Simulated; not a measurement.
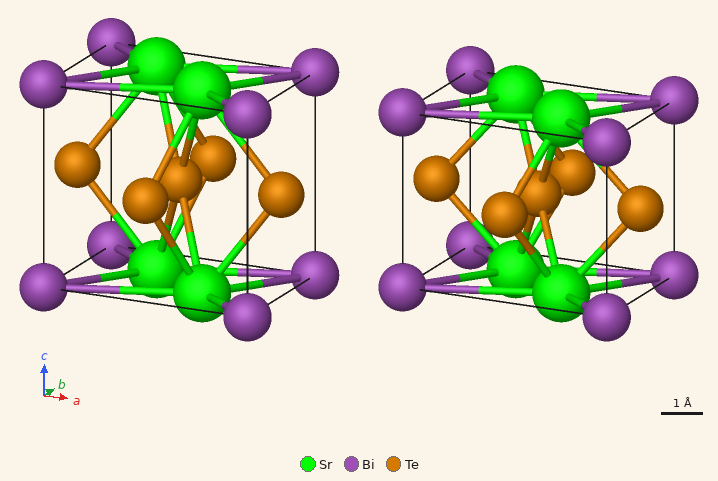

Two geometries of a crystal of Sr$_{2}$BiTe$_{3}$ (built on the ZrCo3B2 type) (coarse preliminary run), drawn at one scale. One is the start of a relaxation, the other its converged end. The picture is a ball-and-stick view of the cell of the calculation, seen slightly off an axis.

Computed with DFT PBE, scalar-relativistic, plane waves, PAW. Set-up: plane-wave cutoff 420 eV; k-point mesh 3 × 3 × 4; occupations gaussian; smearing width 0.1 eV; no spin polarisation; cell and atoms relaxed; force threshold 0.04 eV/Å; at most 70 steps.

Which geometry has the lower energy?

Answer. The left one is the relaxed one. Case: ZrCo3B2 type (P6/mmm, No. 191). The energy falls by 1.175 eV per cell of the calculation in 4 accepted moves (5 points after the start). All forces vanish by symmetry, so only the cell relaxes. Pressure: 8.52 GPa at the start and −0.21 GPa at the end. At 1 point the geometry stayed and the basis and grid were re-selected for the new cell (energy shift of 13.1 meV per cell of the calculation at most each time). No atom moves by more than 0.005 Å relative to the cell. The drawn cell changes as follows: a = b 7.070 → 7.063 Å (−0.1 %), c 4.424 → 5.133 Å (+16.0 %); the volume changes by +15.8 %. Among the contacts that change: Sr–Te 3.010 → 3.278 Å. Bond angles that change, for instance: Sr–Te–Sr 94.6° → 103.1°, Sr–Te–Sr 85.4° → 76.9°. The space group stays P6/mmm (No. 191). Cost: 32 s on 1 thread of Arm Neoverse V2, on a shared host, peak memory 0.48 GiB.
